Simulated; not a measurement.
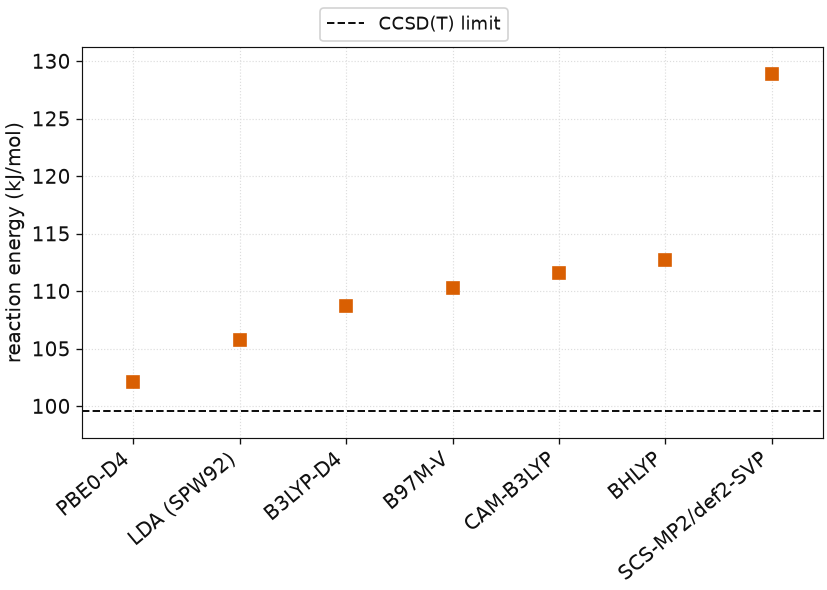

Electronic reaction energy of C₂H₅BO₂ (CC1OB1O) + CH₄ (C) → C₃H₇BO (CB1OC1C) + H₂O (O) (SMILES in brackets) at several levels (functionals in def2-TZVPP unless a basis is named), isolated molecules at PBE0-D4 triple-zeta geometries, minima by their frequencies, no zero-point or thermal terms. The line is frozen-core CCSD(T) at the basis limit (MP2 extrapolated from triple and quadruple zeta, plus CCSD(T) less MP2 in a smaller set). No dispersion term is added to CAM-B3LYP and BHLYP. The distance of SCS-MP2/def2-SVP to the limit includes basis error. The limit lies 4.3 kJ/mol from CCSD(T)/def2-TZVPP, so the line itself is uncertain by a part of that.

**What range do the values span, the line included?**

From 99.6 kJ/mol (CCSD(T) limit) to 128.9 kJ/mol (SCS-MP2/def2-SVP).

**Which level comes closest to the line (CCSD(T) limit), and which misses most?**

Closest PBE0-D4 (102.1 kJ/mol), against 99.6 kJ/mol; farthest SCS-MP2/def2-SVP (128.9 kJ/mol).
